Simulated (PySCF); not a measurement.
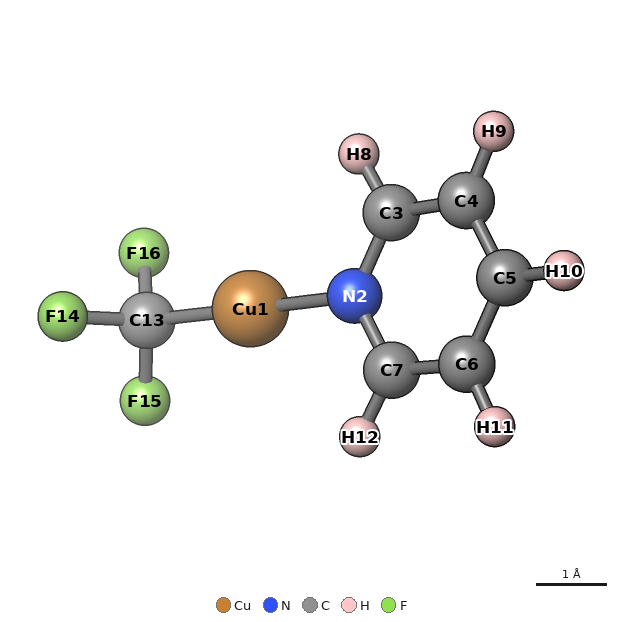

Orthographic view. Distant atoms are faded towards the background colour. The species is neutral and a spin singlet. Computed geometry: PBE0-D3(BJ)/def2-SVP optimisation. No frequency run is at hand to confirm it as a minimum. Other spin states may lie lower.

List the bonded neighbours of every atom.

Cu1: N2, C13
N2: Cu1, C3, C7
C3: N2, C4, H8
C4: C3, C5, H9
C5: C4, C6, H10
C6: C5, C7, H11
C7: N2, C6, H12
C13: Cu1, F14, F15, F16
F14: C13
F15: C13
F16: C13
(terminal hydrogens appear only as neighbours)

Cost: the PBE0-D3(BJ)/def2-SVP geometry optimisation behind this (16 atoms in its input) took 2.2 min (wall time) on 2 threads of AMD EPYC 9R45, with a peak memory of 1 GiB. The host was shared, so the time is rough.
